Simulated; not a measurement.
# MoTe2: the cell at several levels of theory, part 3 of 3

The system is a MoTe2 bilayer, stacking AA', a generated structure that needn't be the ground state.

Plane waves.

### 4 Relaxation with PBE-D4

Contents of input.yaml:

```yaml
crystal:
  lattice:
    - [3.5006673777, 0.0, 0.0]
    - [-1.7503336888, 3.0316668793, 0.0]
    - [0.0, 0.0, 45.5343651168]
  atoms:
    - { symbol: Mo, position: [0.3333333333, 0.6666666667, 0.232217978] }
    - { symbol: Te, position: [0.6666666667, 0.3333333333, 0.27215184] }
    - { symbol: Te, position: [0.6666666667, 0.3333333333, 0.1923319449] }
    - { symbol: Mo, position: [0.6666666667, 0.3333333333, 0.3827022022] }
    - { symbol: Te, position: [0.3333333333, 0.6666666667, 0.4225882352] }
    - { symbol: Te, position: [0.3333333333, 0.6666666667, 0.3427683402] }
  periodic: [true, true, false]
kpoints:
  mp_grid: { grid: [12, 12, 1] }
hamiltonian:
  xc: pbe
  dispersion: d4
scf:
  occupations: { method: fermi_dirac, width: 0.02 }
relax:
  f_tol: 0.005
  cell: {}
output:
  write_density: true
  write_potential: true
  elf: true
  volumetric_format: npy
```

Started as:

```sh
$ dft run input.yaml --threads 4 --pin off --max-ram 5529MiB --backend cpu --events-out ev --progress --plain --runs-dir out
```

Standard output:

```text
Warning: RAYON_NUM_THREADS=4 ignored (pool sized by the plan → 4); use --threads N
Engine: dft, aarch64-unknown-linux-gnu
Pseudopotentials: kind: paw
Pseudopotential: Mo, paw, valence charge 14, recommended cutoff 420 eV (normal), Mo.paw
Pseudopotential: Te, paw, valence charge 16, recommended cutoff 420 eV (normal), Te.paw
Functional definition: PBE
  parameter kappa = 0.804
  parameter beta = 0.06672455060314922
  exchange = pbe_x(kappa = kappa, mu = beta*pi^2/3)
  correlation = pbe_c(beta = beta)
Crystal: 6 atoms, lattice volume = 483.250 Å³
Basis set: ecut = 420 eV, 9387 PW (Γ), exchange–correlation on 48×48×640 points (8 copies of the dense FFT grid, shifted against one another)
Bands: 56, of which v1, the nominal top of the filled ones, is band 46 counted from 1 (45 counted from 0)
Symmetry: 12 space group operations
Space group: P-3m1 (ITA 164), of the structure as read, at distance tolerance 7.8e-5 Å
k-points: 19 of 144
Non-local potential: Mo, projectors of the file, l = 0: 3, l = 1: 2, l = 2: 2, l = 3: 1
Non-local potential: Te, projectors of the file, l = 0: 2, l = 1: 2, l = 2: 2, l = 3: 2
PAW form: soft (Blöchl's): semilocal exchange-correlation on the pseudo side does not see the compensation charge
PAW one-centre angular grid: Mo, 590 points (default); XC on 64 Gauss nodes
PAW one-centre angular grid: Te, 590 points (default); XC on 64 Gauss nodes
Initial density: superposition of atomic densities (neutral atoms: chi_scale 0, normalization atom), corrected by the library's trained network
Initial wavefunctions: pseudopotential atomic-orbital guess
Functional: x = pbe(κ = 0.804, μ = 0.2195149727645171), c = pbe(β = 0.06672455060314922)
SCF iter   1: F=—  HF=-37836.404883 eV  |F-HF|=—  |Δ(HF+E_count)|=         —  Δρ=2.65e-3  dr2=1.09e-1  ethr=1.77e-3  ⟨swp⟩=18.3  Hψ=7205  notcnv=0  defer=3
preconditioner: auto → Resta (q_TF=auto, 2.069 Å⁻¹)  ε∞=2.9  [insulator: Δε(μ)=0.844 eV  Ē_g=7.342 eV  σ=0.020 eV  W_gap=1.00  n_scr=28 (ndim 8)  ℏωp=10.1 eV  f_vac=0.684  D(μ)=0.00/eV (n_scr^D=0)  ε∞_Penn≈2.9  vacuum switching on, ρ_ref=3.9e-3 e/Å³]
SCF iter   2: F=—  HF=-37836.421336 eV  |F-HF|=—  |Δ(HF+E_count)|=   1.65e-2  Δρ=2.03e-3  dr2=2.14e-1  ethr=1.19e-4  ⟨swp⟩=4.5  Hψ=2250  notcnv=0  defer=56
SCF iter   3: F=—  HF=-37836.407134 eV  |F-HF|=—  |Δ(HF+E_count)|=   1.42e-2  Δρ=1.09e-3  dr2=3.41e-3  ethr=1.19e-4  ⟨swp⟩=3.5  Hψ=1581  notcnv=0  defer=56
SCF iter   4: F=—  HF=-37836.409891 eV  |F-HF|=—  |Δ(HF+E_count)|=   2.76e-3  Δρ=1.74e-4  dr2=2.02e-4  ethr=3.71e-6  ⟨swp⟩=3.7  Hψ=2053  notcnv=0  defer=56
SCF iter   5: F=—  HF=-37836.409907 eV  |F-HF|=—  |Δ(HF+E_count)|=   1.68e-5  Δρ=1.11e-4  dr2=1.90e-4  ethr=2.20e-7  ⟨swp⟩=3.6  Hψ=1990  notcnv=0  defer=56
SCF iter   6: F=—  HF=-37836.409890 eV  |F-HF|=—  |Δ(HF+E_count)|=   1.80e-5  Δρ=3.88e-5  dr2=6.54e-6  ethr=2.06e-7  ⟨swp⟩=2.4  Hψ=1219  notcnv=0  defer=56
SCF iter   7: F=—  HF=-37836.410002 eV  |F-HF|=—  |Δ(HF+E_count)|=   1.13e-4  Δρ=1.18e-5  dr2=9.14e-7  ethr=7.10e-9  ⟨swp⟩=3.3  Hψ=2288  notcnv=0  defer=56
SCF iter   8: F=—  HF=-37836.410003 eV  |F-HF|=—  |Δ(HF+E_count)|=   8.81e-7  Δρ=4.20e-6  dr2=1.23e-7  ethr=9.94e-10  ⟨swp⟩=2.9  Hψ=2072  notcnv=0  defer=56
SCF iter   9: F=-37836.410003 eV  HF=-37836.410003 eV  |F-HF|=9.89e-9  |Δ(HF+E_count)|=   1.79e-7  Δρ=1.24e-6  dr2=1.05e-8  ethr=1.09e-10  ⟨swp⟩=14.6  Hψ=9000  notcnv=0
SCF 1 converged in 9 iterations: F = -37836.410003 eV  dr2 = 1.05e-8
relax step   1: F+E_penalty+E_count = -37836.41000313 eV  Δ(F+E_penalty+E_count) = +0.000e0 eV  max|allowed force component| = 2.726e-2 eV/Å  Δτ_max = 0.0000 Å  P = +0.012 N/m  Ω = 483.250 Å³  fix = [c, alpha, beta]  reactions: c +0.000 N/m  (9 SCF iters, dr2 threshold 1.00e-7 eV, accepted)
Crystal: 6 atoms, lattice volume = 484.469 Å³
Initial density: handed on by an earlier stage of this run
Initial wavefunctions: those handed on with the density
iter 1 solved again at ethr=1.43e-5 eV; its pass at ethr=3.10e-3 eV (dr2=1.32e-2 eV) is discarded
SCF iter   1: F=—  HF=-37836.409859 eV  |F-HF|=—  |Δ(HF+E_count)|=         —  Δρ=1.74e-3  dr2=1.31e-2  ethr=1.43e-5  ⟨swp⟩=4.4  Hψ=6155  notcnv=0
preconditioner: auto → Resta (q_TF=auto, 2.068 Å⁻¹)  ε∞=2.9  [insulator: Δε(μ)=0.958 eV  Ē_g=7.348 eV  σ=0.020 eV  W_gap=1.00  n_scr=28 (ndim 8)  ℏωp=10.1 eV  f_vac=0.682  D(μ)=0.00/eV (n_scr^D=0)  ε∞_Penn≈2.9  vacuum switching on, ρ_ref=3.9e-3 e/Å³]
SCF iter   2: F=—  HF=-37836.408254 eV  |F-HF|=—  |Δ(HF+E_count)|=   1.60e-3  Δρ=8.58e-4  dr2=8.07e-3  ethr=1.42e-5  ⟨swp⟩=3.4  Hψ=1712  notcnv=0
SCF iter   3: F=—  HF=-37836.408592 eV  |F-HF|=—  |Δ(HF+E_count)|=   3.38e-4  Δρ=6.89e-4  dr2=1.45e-2  ethr=8.78e-6  ⟨swp⟩=4.1  Hψ=1975  notcnv=0
SCF iter   4: F=—  HF=-37836.407511 eV  |F-HF|=—  |Δ(HF+E_count)|=   1.08e-3  Δρ=1.43e-4  dr2=6.95e-5  ethr=8.78e-6  ⟨swp⟩=3.1  Hψ=1706  notcnv=0  defer=2
SCF iter   5: F=—  HF=-37836.407498 eV  |F-HF|=—  |Δ(HF+E_count)|=   1.32e-5  Δρ=7.05e-5  dr2=9.22e-5  ethr=7.56e-8  ⟨swp⟩=4.4  Hψ=2519  notcnv=0  defer=2
SCF iter   6: F=—  HF=-37836.407489 eV  |F-HF|=—  |Δ(HF+E_count)|=   9.13e-6  Δρ=1.76e-5  dr2=4.06e-6  ethr=7.56e-8  ⟨swp⟩=2.2  Hψ=1222  notcnv=0  defer=2
SCF iter   7: F=—  HF=-37836.407589 eV  |F-HF|=—  |Δ(HF+E_count)|=   1.01e-4  Δρ=6.30e-6  dr2=1.21e-6  ethr=4.41e-9  ⟨swp⟩=3.4  Hψ=2062  notcnv=0  defer=2
SCF iter   8: F=—  HF=-37836.407589 eV  |F-HF|=—  |Δ(HF+E_count)|=   4.15e-8  Δρ=1.61e-6  dr2=7.68e-8  ethr=1.32e-9  ⟨swp⟩=2.1  Hψ=1429  notcnv=0  defer=2
SCF iter   9: F=-37836.407589 eV  HF=-37836.407589 eV  |F-HF|=6.98e-10  |Δ(HF+E_count)|=  5.17e-10  Δρ=3.55e-7  dr2=1.60e-9  ethr=5.05e-11  ⟨swp⟩=14.1  Hψ=8790  notcnv=0
SCF 2 converged in 9 iterations: F = -37836.407589 eV  dr2 = 1.60e-9
relax step   2: F+E_penalty+E_count = -37836.40758941 eV  Δ(F+E_penalty+E_count) = +2.414e-3 eV  max|allowed force component| = 1.108e-1 eV/Å  Δτ_max = 0.0431 Å  P = +0.103 N/m  Ω = 484.469 Å³  energy of the carried Pulay correction = -7.353e-5 eV  fix = [c, alpha, beta]  (9 SCF iters, dr2 threshold 4.64e-8 eV, rejected (line search))
Crystal: 6 atoms, lattice volume = 483.556 Å³
iter 1 solved again at ethr=9.30e-6 eV; its pass at ethr=3.10e-3 eV (dr2=8.56e-3 eV) is discarded
SCF iter   1: F=—  HF=-37836.411607 eV  |F-HF|=—  |Δ(HF+E_count)|=         —  Δρ=1.40e-3  dr2=8.54e-3  ethr=9.30e-6  ⟨swp⟩=4.2  Hψ=5915  notcnv=0
preconditioner: auto → Resta (q_TF=auto, 2.069 Å⁻¹)  ε∞=2.9  [insulator: Δε(μ)=0.897 eV  Ē_g=7.350 eV  σ=0.020 eV  W_gap=1.00  n_scr=28 (ndim 8)  ℏωp=10.1 eV  f_vac=0.683  D(μ)=0.00/eV (n_scr^D=0)  ε∞_Penn≈2.9  vacuum switching on, ρ_ref=3.9e-3 e/Å³]
SCF iter   2: F=—  HF=-37836.410574 eV  |F-HF|=—  |Δ(HF+E_count)|=   1.03e-3  Δρ=6.99e-4  dr2=5.54e-3  ethr=9.28e-6  ⟨swp⟩=3.2  Hψ=1591  notcnv=0
SCF iter   3: F=—  HF=-37836.410745 eV  |F-HF|=—  |Δ(HF+E_count)|=   1.71e-4  Δρ=5.75e-4  dr2=9.06e-3  ethr=6.02e-6  ⟨swp⟩=3.6  Hψ=1943  notcnv=0
SCF iter   4: F=—  HF=-37836.410072 eV  |F-HF|=—  |Δ(HF+E_count)|=   6.73e-4  Δρ=1.18e-4  dr2=4.90e-5  ethr=6.02e-6  ⟨swp⟩=3.1  Hψ=1646  notcnv=0
SCF iter   5: F=—  HF=-37836.410050 eV  |F-HF|=—  |Δ(HF+E_count)|=   2.23e-5  Δρ=7.60e-5  dr2=1.09e-4  ethr=5.33e-8  ⟨swp⟩=4.5  Hψ=2539  notcnv=0  defer=1
SCF iter   6: F=—  HF=-37836.410039 eV  |F-HF|=—  |Δ(HF+E_count)|=   1.09e-5  Δρ=1.42e-5  dr2=1.68e-6  ethr=5.33e-8  ⟨swp⟩=2.1  Hψ=1277  notcnv=0  defer=1
SCF iter   7: F=—  HF=-37836.410143 eV  |F-HF|=—  |Δ(HF+E_count)|=   1.04e-4  Δρ=5.15e-6  dr2=4.78e-7  ethr=1.83e-9  ⟨swp⟩=3.5  Hψ=2305  notcnv=0  defer=1
SCF iter   8: F=—  HF=-37836.410143 eV  |F-HF|=—  |Δ(HF+E_count)|=   9.60e-9  Δρ=1.27e-6  dr2=3.69e-8  ethr=5.19e-10  ⟨swp⟩=2.6  Hψ=1619  notcnv=0  defer=1
SCF iter   9: F=—  HF=-37836.410143 eV  |F-HF|=—  |Δ(HF+E_count)|=   3.57e-9  Δρ=3.49e-7  dr2=1.00e-9  ethr=4.01e-11  ⟨swp⟩=2.6  Hψ=1611  notcnv=0  defer=1
SCF iter  10: F=—  HF=-37836.410143 eV  |F-HF|=—  |Δ(HF+E_count)|=   1.40e-9  Δρ=9.21e-8  dr2=5.87e-11  ethr=1.09e-12  ⟨swp⟩=4.2  Hψ=2443  notcnv=0  defer=1
SCF iter  11: F=-37836.410143 eV  HF=-37836.410143 eV  |F-HF|=7.28e-12  |Δ(HF+E_count)|=  1.31e-10  Δρ=2.88e-8  dr2=9.77e-12  ethr=1.00e-12  ⟨swp⟩=9.7  Hψ=6129  notcnv=0
SCF 3 converged in 11 iterations: F = -37836.410143 eV  dr2 = 9.77e-12
relax step   3: F+E_penalty+E_count = -37836.41014332 eV  Δ(F+E_penalty+E_count) = -1.402e-4 eV  max|allowed force component| = 2.096e-3 eV/Å  Δτ_max = 0.0086 Å  P = +0.019 N/m  Ω = 483.556 Å³  energy of the carried Pulay correction = -1.850e-5 eV  fix = [c, alpha, beta]  reactions: c +0.000 N/m  (11 SCF iters, accepted)
Initial wavefunctions: pseudopotential atomic-orbital guess (no wavefunctions were taken with the density)
iter 1 solved again at ethr=1.24e-7 eV; its pass at ethr=3.10e-3 eV (dr2=1.14e-4 eV) is discarded
SCF iter   1: F=—  HF=-37836.409959 eV  |F-HF|=—  |Δ(HF+E_count)|=         —  Δρ=6.99e-6  dr2=5.40e-9  ethr=1.24e-7  ⟨swp⟩=7.3  Hψ=12301  notcnv=0
eigensolver tolerance schedule: the retry pair's looser diagonalisation over-reported the residual by 21034.19 of it (diagonalisation noise at 5.19 of the residual, at the tolerance the schedule requests for it); recorded, not acted on — ethr = c·dr2/N_el stays at c = 1.0e-1
preconditioner: auto → Resta (q_TF=auto, 2.069 Å⁻¹)  ε∞=2.9  [insulator: Δε(μ)=0.896 eV  Ē_g=7.346 eV  σ=0.020 eV  W_gap=1.00  n_scr=28 (ndim 8)  ℏωp=10.1 eV  f_vac=0.683  D(μ)=0.00/eV (n_scr^D=0)  ε∞_Penn≈2.9  vacuum switching on, ρ_ref=3.9e-3 e/Å³]
SCF iter   2: F=—  HF=-37836.410119 eV  |F-HF|=—  |Δ(HF+E_count)|=   1.60e-4  Δρ=3.50e-6  dr2=1.53e-9  ethr=5.87e-12  ⟨swp⟩=6.2  Hψ=4341  notcnv=0
SCF iter   3: F=—  HF=-37836.410157 eV  |F-HF|=—  |Δ(HF+E_count)|=   3.82e-5  Δρ=6.87e-7  dr2=2.69e-9  ethr=1.67e-12  ⟨swp⟩=4.3  Hψ=1904  notcnv=0
SCF iter   4: F=—  HF=-37836.410159 eV  |F-HF|=—  |Δ(HF+E_count)|=   2.33e-6  Δρ=3.01e-7  dr2=2.71e-10  ethr=1.67e-12  ⟨swp⟩=3.2  Hψ=1518  notcnv=0
SCF iter   5: F=—  HF=-37836.410160 eV  |F-HF|=—  |Δ(HF+E_count)|=   1.04e-6  Δρ=7.99e-8  dr2=2.17e-11  ethr=1.00e-12  ⟨swp⟩=2.7  Hψ=1438  notcnv=0
SCF iter   6: F=—  HF=-37836.410161 eV  |F-HF|=—  |Δ(HF+E_count)|=   1.80e-7  Δρ=4.09e-8  dr2=8.96e-11  ethr=1.00e-12  ⟨swp⟩=15.4  Hψ=6768  notcnv=0  recentre
SCF iter   7: F=-37836.410161 eV  HF=-37836.410161 eV  |F-HF|=1.17e-8  |Δ(HF+E_count)|=   6.53e-9  Δρ=1.39e-8  dr2=2.02e-12  ethr=1.00e-12  ⟨swp⟩=7.6  Hψ=5217  notcnv=0
SCF 4 converged in 7 iterations: F = -37836.410161 eV  dr2 = 2.02e-12
relax step   4: F+E_penalty+E_count = -37836.41016064 eV  Δ(F+E_penalty+E_count) = -1.733e-5 eV  max|allowed force component| = 2.095e-3 eV/Å  Δτ_max = 0.0000 Å  P = +0.019 N/m  Ω = 483.556 Å³  fix = [c, alpha, beta]  reactions: c +0.000 N/m  stress off target by 1.90e-2 N/m on what of the cell is left free  SCF on the basis re-selected at this cell (its energy is not comparable with the rows above)  (7 SCF iters)
basis re-selected at this cell: Δ(F+E_penalty+E_count) = -1.733e-5 eV, ΔP = -0.000 N/m vs the last step (what re-selecting the basis moved, of the pressure what is left beyond the Pulay correction that the steps carried, after the strain that the cell walked since its last selection, with what the two solves' SCF thresholds leave and, on support functions, any second-order correction that the steps lacked; it is no measure of the basis error at this ecutwfc). This SCF's stress stands 1.90e-2 N/m from its target on what of the cell is left free (relax.cell.stress_2d_tol is 5.00e-2 N/m) and its largest allowed force component is 2.10e-3 eV/Å (relax.f_tol is 5.00e-3 eV/Å): within both
SCF converged after 7 iterations
Free energy (F): -37836.410161 eV
Harris-Foulkes:  -37836.410161 eV  (|F-HF|=1.17e-8)
Internal energy: -37836.410161 eV  (E = F + TS)
E sigma→0 (E₀):  -37836.410161 eV
Fermi energy:    -4.252827 eV
--- Per-component energies (eV) ---
  E_band       = -2721.844426
  E_kinetic    = 1609.669736
  E_local      = -513441.628933  (includes V_loc(G=0)·N_el)
  E_nonlocal   = -952.639300
  E_hartree    = 256375.192258
  E_xc         = -865.980243
  E_vxc        = -877.188568  (∫ρ·V_xc dr)
  E_paw        = -25053.972962  (= ΣΔE_a)
  E_vpaw       = -1810.441254  (= ΣTr[D̂ρ^β])
  E_aug_tail   = -0.000611  (compensation charges beyond the density's cutoff)
  E_ewald      = 244495.981338
  E_disp       = -3.031443  (pairwise vdW)
  E_smearing   = -0.000000  (= −TS)
  E_closure    = -0.000000  (closes the sum)
  Σ components = -37836.410161   (vs F -37836.410161, Δ=0.00e0)
--- Forces (eV/Å), atoms counted from 1 ---
  atom   1  Mo    -0.00000000     0.00000000    -0.00082007
  atom   2  Te     0.00000000    -0.00000000     0.00209526
  atom   3  Te     0.00000000    -0.00000000    -0.00005197
  atom   4  Mo     0.00000000    -0.00000000     0.00082007
  atom   5  Te    -0.00000000     0.00000000     0.00005197
  atom   6  Te    -0.00000000     0.00000000    -0.00209526
  max |Σ_I F_I| component: 1.27e-17 eV/Å
--- 2D stress c σ (N/m, compression-positive) ---
        0.019017      -0.000000      -0.000000
       -0.000000       0.019017       0.000000
       -0.000000       0.000000       0.000000
  P = ½ c Tr σ = 0.0190 N/m
--- Band table (eV; the first three rows and the last of 19) ---
  k-point 0: bands = ["-65.4813", "-65.4813", "-41.3943", "-41.3943", "-41.3938", "-41.3938", "-41.3727", "-41.3727", "-41.3727", "-41.3727", "-41.3309", "-41.3309", "-41.3285", "-41.3285", "-41.3119", "-41.3100", "-41.3000", "-41.3000", "-41.2999", "-41.2999", "-41.2776", "-41.2776", "-39.6540", "-39.6540", "-39.4903", "-39.4903", "-39.4903", "-39.4903", "-17.7122", "-17.4797", "-16.7947", "-16.4832", "-10.3644", "-9.5808", "-7.3359", "-6.4446", "-6.4446", "-6.4341", "-6.4341", "-6.0714", "-5.6700", "-5.6700", "-5.6464", "-5.6464", "-5.5452", "-4.6816", "-1.7258 (-1.7258°)", "-1.7258 (-1.7258°)", "-1.6111 (-1.6111°)", "-1.6111 (-1.6111°)", "-1.4300 (-1.4300°)", "-1.4300 (-1.4300°)", "-1.2898 (-1.2898°)", "-1.2898 (-1.2898°)", "-0.5722", "-0.5313"]
  k-point 1: bands = ["-65.4806", "-65.4806", "-41.3942", "-41.3936", "-41.3927", "-41.3922", "-41.3733", "-41.3733", "-41.3712", "-41.3712", "-41.3318", "-41.3314", "-41.3295", "-41.3289", "-41.3111", "-41.3095", "-41.3013", "-41.3013", "-41.3003", "-41.3002", "-41.2769", "-41.2768", "-39.6492", "-39.6492", "-39.5002", "-39.5002", "-39.4922", "-39.4922", "-17.6128", "-17.3810", "-16.7211", "-16.4157", "-10.2567", "-9.4755", "-7.4091", "-6.6697", "-6.6496", "-6.3649", "-6.3565", "-6.3500", "-5.8035", "-5.7751", "-5.6954", "-5.5535", "-5.4929", "-4.7218", "-2.1076", "-2.0234", "-1.9380", "-1.8597 (-1.8597°)", "-1.7758 (-1.7758°)", "-1.5570 (-1.5570°)", "-1.5532 (-1.5532°)", "-1.4461 (-1.4461°)", "-0.4203", "-0.3953"]
  k-point 2: bands = ["-65.4788", "-65.4788", "-41.3941", "-41.3936", "-41.3883", "-41.3878", "-41.3747", "-41.3747", "-41.3671", "-41.3670", "-41.3343", "-41.3326", "-41.3323", "-41.3299", "-41.3094", "-41.3084", "-41.3044", "-41.3042", "-41.3011", "-41.3010", "-41.2748", "-41.2748", "-39.6361", "-39.6361", "-39.5270", "-39.5270", "-39.4972", "-39.4972", "-17.3229", "-17.0939", "-16.5068", "-16.2202", "-9.9568", "-9.1889", "-7.6270", "-7.2771", "-7.2236", "-6.8914", "-6.1567", "-6.1175", "-6.1139", "-6.0861", "-5.8577", "-5.5815", "-5.5227", "-5.0537", "-2.8396", "-2.7214", "-2.5775", "-2.4151", "-2.2205", "-1.9884", "-1.4877 (-1.4877°)", "-1.2909 (-1.2909°)", "-0.0912", "-0.0584"]
  k-point 18: bands = ["-65.4702", "-65.4702", "-41.3956", "-41.3956", "-41.3776", "-41.3769", "-41.3632", "-41.3632", "-41.3588", "-41.3585", "-41.3468", "-41.3442", "-41.3366", "-41.3366", "-41.3099", "-41.3094", "-41.3074", "-41.3074", "-41.3012", "-41.3012", "-41.2662", "-41.2662", "-39.6087", "-39.6087", "-39.5746", "-39.5746", "-39.5666", "-39.5665", "-15.1617", "-15.1617", "-14.9783", "-14.9783", "-9.5476", "-9.3791", "-9.3511", "-9.3511", "-8.8263", "-8.6246", "-8.1549", "-8.1549", "-7.5956", "-7.5956", "-6.6151", "-6.6151", "-4.9334", "-4.7771", "-3.6399", "-3.6399", "-3.3407", "-2.7583", "-2.2753", "-2.2753", "-0.8128", "-0.8128", "-0.0766", "0.6171"]
  ° read free of the cell's end (the report's vacuum.weakly_bound_levels)
--- Relaxed structure (3 steps of the walk, 2 accepted, 1 SCFs on fresh bases) ---
  F+E_penalty+E_count = -37836.41016064 eV   max|allowed force component| = 2.095e-3 eV/Å   (the final SCF, on the basis selected at the relaxed cell)
  cell:  # Å, volume = 483.5560 Å³
    - [3.5017765053314056, -2.8876651782140438e-11, 1.7343827596104282e-82]
    - [-1.7508882526406948, 3.0326274120069288, -2.751055893220932e-82]
    - [2.2559703424120836e-81, -2.8294854942967584e-81, 45.5343651168]
  atoms:
    - { symbol: Mo, position: [0.3333333333333333, 0.6666666666666666, 0.23206968255315621] }
    - { symbol: Te, position: [0.6666666666666666, 0.33333333333333326, 0.2719620562763571] }
    - { symbol: Te, position: [0.6666666666666666, 0.33333333333333326, 0.19222798976024916] }
    - { symbol: Mo, position: [0.6666666666666666, 0.33333333333333326, 0.38285049761351037] }
    - { symbol: Te, position: [0.3333333333333333, 0.6666666666666666, 0.4226921904064174] }
    - { symbol: Te, position: [0.3333333333333333, 0.6666666666666666, 0.3429581238903095] }
```

Wall time 40 s (4 threads of Arm Neoverse V1, shared host); peak memory 1.2 GiB.

Ionic steps:

| step | energy change (meV/atom) | largest force (eV/Å) | area (Å²/atom) |
| --- | --- | --- | --- |
| 1 | 0.0 | 0.0273 | 1.769 |
| 2* | 0.4 | 0.1108 | 1.773 |
| 3 | 0.0 | 0.0021 | 1.770 |
| 4 | 0.0 | 0.0021 | 1.770 |

A star marks a trial step that the optimiser took back.

The table lists every geometry solved, with passes on a fresh basis, whose energies don't compare exactly with the rows above.

|  | before | after | change |
| --- | --- | --- | --- |
| a (Å) | 3.501 | 3.502 | +0.03 % |
| area (Å²/atom) | 1.769 | 1.770 | +0.06 % |
| shortest distance (Å) | 2.717 | 2.716 | -0.03 % |
| thickness (Å) | 10.485 | 10.494 | +0.009 Å |

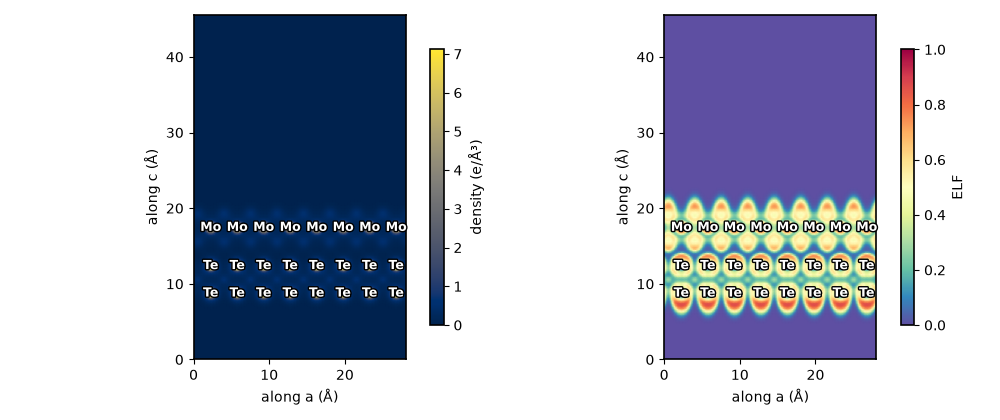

Density (left) and ELF (right) in a lattice plane of the grid's cell (edges 3.50 and 45.53 Å, at 0.333 of the third edge), which holds Te and Mo. Only atoms in the plane are labelled; the density scale stops at 7.12 e/Å³. Both are smooth fields of the valence electrons: close to the nuclei they are not physical.

Maxima of ELF outside the ion cores: 0.87 beside Te, off the lines to its neighbours, 1.5 Å from Te; 0.64 on the Te–Mo line, 1.2 Å from Te.

### 5 All levels compared

The summary covers parts 1 to 3.

```
       level  a (Å)  area (Å²/atom)  SCF geometries
  PBE-D3(BJ)  3.501           1.769               8
r2SCAN+rVV10  3.540           1.809               7
      PBE-D4  3.502           1.770               4
```

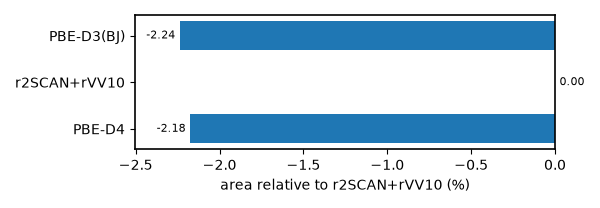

Relaxed area of each level against r2SCAN+rVV10.

In words: From the start to the first minimum the area moved by -21.9 %. The area runs from PBE-D3(BJ) (least) to r2SCAN+rVV10 (most), a spread of 2.3 %, or 1.1 % in length if all axes shared it alike. The meshes differ: PBE-D3(BJ) 6×6×1, r2SCAN+rVV10 12×12×1, PBE-D4 12×12×1.
